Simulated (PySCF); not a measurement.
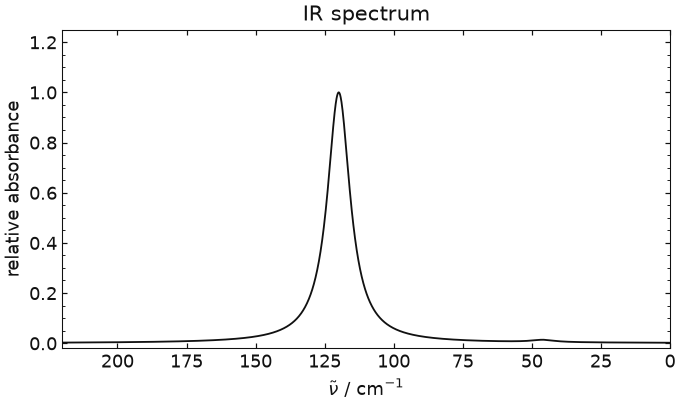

IR spectrum of AtI₂⁻, singlet, at a minimum, with At as the central atom. Unscaled harmonic wavenumbers and double-harmonic intensities, B3LYP/def2-SVPD (ECP) in PySCF, isolated molecule. Structures are the lowest points that the searches found. Degenerate modes count as one line, with their intensities summed. Lorentzian lines of 10 cm⁻¹ full width. Close modes add up in the curve.

Q: What symmetry does the computed molecule have?

A: The calculation gave D∞h. Its 4 modes give 3 distinct wavenumbers, 2 with an intensity of 0.05 km/mol or more.
```
 cm⁻¹  km/mol  symmetry
 46.0     0.7   πu (×2)
102.7     0.0       σg+
119.9    73.5       σu+
```

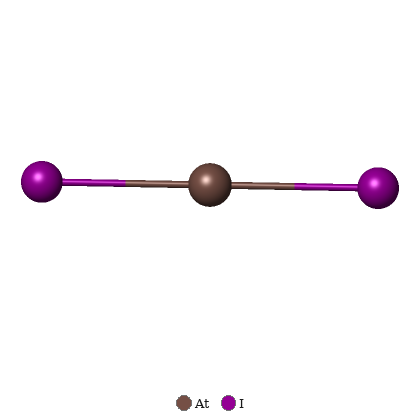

Caveats: spin-orbit coupling is left out, and with I and At it can shift these values; double-zeta basis on some or all atoms.

Timing: one of the runs behind this, made with PySCF (3 atoms in its input), took 16 s (wall time) on 2 threads of Intel Xeon 6975P-C (Granite Rapids). The host was shared, so the time is rough.
